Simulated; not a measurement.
The cell of LiPbF3 (Pm-3m). Source of the atomic positions: the geometry relaxed with DFT PBE, scalar-relativistic, plane waves, PAW; the starting structure was generated, so it need not be a known form of this composition.

```
Li Pb F
1.0
     3.93040    0.00000    0.00000
     0.00000    3.93040    0.00000
     0.00000    0.00000    3.93040
Li Pb F
1 1 3
Direct
  0.00000 0.00000 0.00000
  0.50000 0.50000 0.50000
  0.50000 0.00000 0.00000
  0.00000 0.50000 0.00000
  0.00000 0.00000 0.50000
```

Bond valence s = exp((R0 − d)/b), R0 fitted to published crystal structures with b = 0.37 Å, summed over all anions within 5 Å; R0 in Å: Li+–F 1.348; Pb2+–F 2.042.

> Calculate the bond-valence sums (anions within 5 Å).

```csv
site,"x, y, z",formal valence,bond-valence sum,difference
Li1,"0.000, 0.000, 0.000",+1,1.14,0.14
Pb1,"0.500, 0.500, 0.500",+2,1.65,-0.35
F1,"0.500, 0.000, 0.000",−1,0.93,-0.07
```

The global instability index (root mean square of the differences over all atoms) is 0.18 v.u.: moderate strain, common in real structures. Cells relaxed with PBE tend to have slightly long bonds, which would lower such sums; a cell held at other lengths needn't follow.

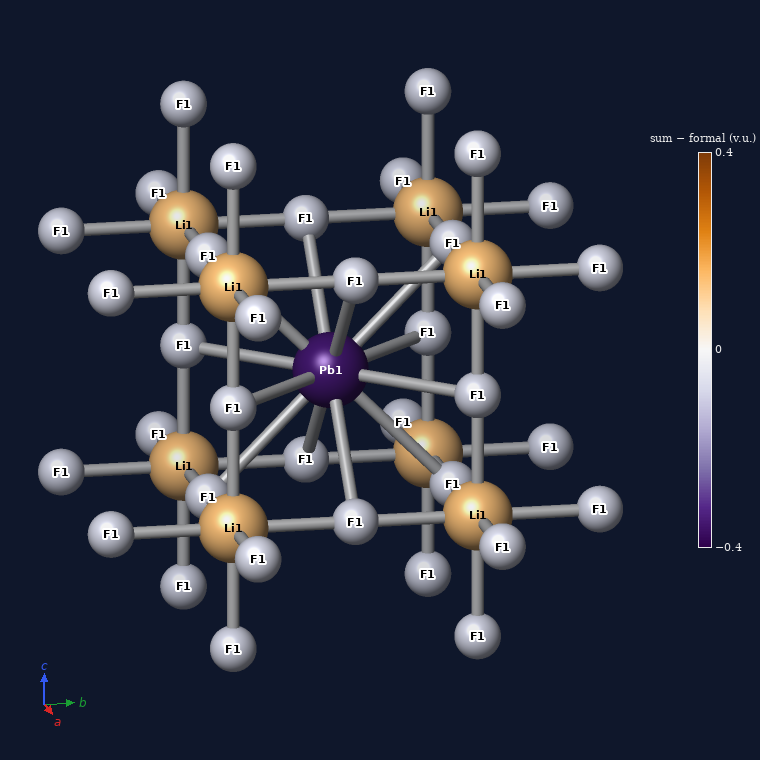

Atoms coloured by sum less the size of the formal valence, view slightly off an axis.

The PBE cell relaxation behind this (5 atoms in its input) took 7.5 s on one thread of Arm Neoverse V1, with a peak memory of 0.33 GiB. Command: `dft run input.yaml --threads 1 --pin off --max-ram 2048MiB --backend cpu --events-out ev --progress --plain --runs-dir out`. The host was shared with other jobs. The program was a development build.
